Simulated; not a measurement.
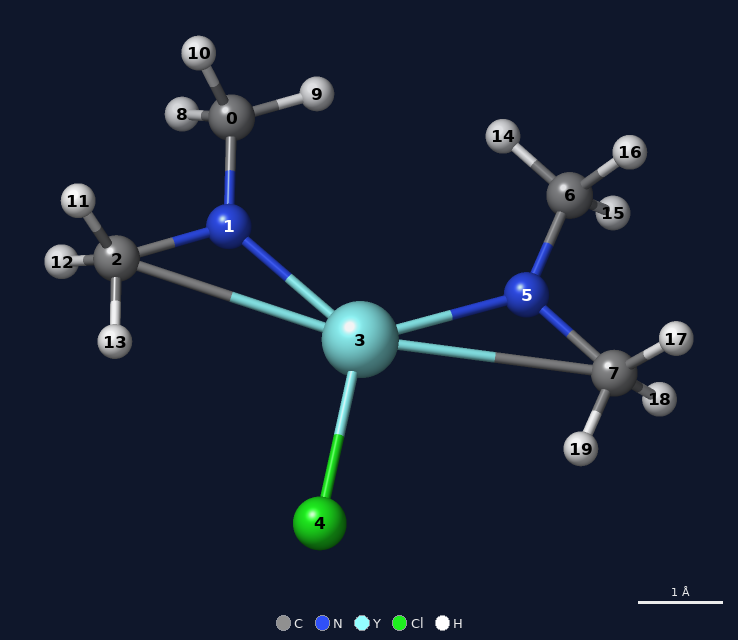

The picture shows the input geometry. Atoms are numbered from 0, in the order of the input.

Input file:

```yaml
crystal:
  periodic: [false, false, false]
  atoms:
    - {symbol: C, position_ang: [1.755285, -1.582710, -0.720554]}
    - {symbol: N, position_ang: [1.038616, -0.545772, -1.415186]}
    - {symbol: C, position_ang: [1.457350, -0.448585, -2.794074]}
    - {symbol: Y, position_ang: [-0.469182, 0.785298, -0.721465]}
    - {symbol: Cl, position_ang: [-1.482928, 2.467769, -2.271776]}
    - {symbol: N, position_ang: [-1.109268, 0.667162, 1.304122]}
    - {symbol: C, position_ang: [-0.682647, -0.203474, 2.367599]}
    - {symbol: C, position_ang: [-2.136486, 1.579579, 1.750045]}
    - {symbol: H, position_ang: [1.598249, -2.572874, -1.176939]}
    - {symbol: H, position_ang: [1.434054, -1.653279, 0.324025]}
    - {symbol: H, position_ang: [2.842242, -1.404186, -0.715520]}
    - {symbol: H, position_ang: [2.529341, -0.214156, -2.888017]}
    - {symbol: H, position_ang: [1.283956, -1.384206, -3.348597]}
    - {symbol: H, position_ang: [0.907809, 0.343210, -3.319733]}
    - {symbol: H, position_ang: [0.096206, -0.893072, 2.025236]}
    - {symbol: H, position_ang: [-1.510000, -0.815820, 2.759915]}
    - {symbol: H, position_ang: [-0.269275, 0.356200, 3.221613]}
    - {symbol: H, position_ang: [-1.791158, 2.225198, 2.572736]}
    - {symbol: H, position_ang: [-3.033416, 1.052240, 2.110970]}
    - {symbol: H, position_ang: [-2.458748, 2.241488, 0.935583]}
basis:
  gaussian: {orbitals: def2-SVP}
hamiltonian: {xc: {name: PBE}}
md: {timestep: 2 fs, n_steps: 30, ensemble: nvt_nose_hoover, temperature: 500, initial_velocities: maxwell_boltzmann, seed: 438}
```

Command:

```sh
dft run in.yaml --threads 4 --pin off --events-out ev --progress --plain --max-ram 46080MiB --backend cuda --devices 0, --max-vram 37GiB
```

What the program printed (its end):

```
mean field -20868.17929622 eV, -766.8914441760 hartree, gradient 1.5e-5 eV, S^2 0.000000; 0 other end points of the search recorded, 0 dependent functions left out
the calculation of the forces begins
reference -20868.17937160 eV, -766.8914469461 hartree; 39, 39 occupied and 154, 154 virtual orbitals, 2156 factors
2156 factors; their error is unknown
mean field -20868.17929622 eV, -766.8914441760 hartree, gradient 2.9e-5 eV, S^2 0.000000; 1 other end points of the search recorded, 0 dependent functions left out
the calculation of the forces begins
reference -20868.17937160 eV, -766.8914469461 hartree; 39, 39 occupied and 154, 154 virtual orbitals, 2156 factors
md step    30: t =    60.00 fs  T =   290.8 K  F+E_penalty+E_count = -20868.17929622 eV  E_kin = 0.676494 eV  conserved = -20867.59526771 eV  (34 SCF iters)
Total energy: -20868.17937160 eV, -766.8914469461 hartree
Atom 0 at     1.370787    -1.406515    -0.646713 Å, force     0.523615    -1.433338    -0.726189 eV/Å
Atom 1 at     1.077959    -0.358107    -1.594027 Å, force     0.646220    -0.655081    -0.418639 eV/Å
Atom 2 at     1.885049    -0.551593    -2.786987 Å, force     1.392881    -0.576273    -0.021418 eV/Å
Atom 3 at    -0.512345     0.724534    -0.736244 Å, force    -1.031921     1.470422    -0.901507 eV/Å
Atom 4 at    -1.508671     2.533888    -2.305422 Å, force     0.303654    -0.619974     0.613717 eV/Å
Atom 5 at    -1.120337     0.629784     1.342995 Å, force     0.043039     0.402777    -1.130432 eV/Å
Atom 6 at    -0.539352    -0.179699     2.346065 Å, force    -0.169751     0.547662     2.503400 eV/Å
Atom 7 at    -2.056822     1.569439     1.934974 Å, force    -0.026817    -0.369137     1.350074 eV/Å
Atom 8 at     1.026762    -2.425769    -1.034332 Å, force    -0.266969     0.436288     0.458938 eV/Å
Atom 9 at     0.963444    -1.219593     0.375986 Å, force     0.115093    -0.145861    -0.108935 eV/Å
Atom 10 at     2.477275    -1.625956    -0.599436 Å, force    -0.123895     0.517992     0.562471 eV/Å
Atom 11 at     3.040242    -0.556583    -2.511619 Å, force    -1.519620     0.335782    -0.400509 eV/Å
Atom 12 at     1.804064    -1.594926    -3.305032 Å, force    -0.428354     1.081347     0.607816 eV/Å
Atom 13 at     1.674399     0.245086    -3.538659 Å, force     0.168115    -0.228667     0.096785 eV/Å
Atom 14 at     0.092032    -1.037728     2.037769 Å, force    -0.123886     0.093303    -0.152687 eV/Å
Atom 15 at    -1.337489    -0.525459     3.076727 Å, force     0.186469    -0.534528    -0.461673 eV/Å
Atom 16 at     0.043519     0.471170     3.081543 Å, force     0.275666    -0.413356    -0.413380 eV/Å
Atom 17 at    -1.572973     2.279109     2.713646 Å, force    -0.324441    -0.651904    -0.689827 eV/Å
Atom 18 at    -2.852734     0.976359     2.516674 Å, force     0.432205     0.609045    -0.360632 eV/Å
Atom 19 at    -2.581365     2.206162     1.208484 Å, force    -0.071302     0.133500    -0.407373 eV/Å
Dipole moment:     0.262573    -0.614173     0.417680 e Å
```

Self-consistency was reached.

The calculation behind this (20 atoms in its input) took 41 s on one NVIDIA H100 GPU, with 4 threads of AMD EPYC 7R13. The host and GPU were shared, and the program was a development build.
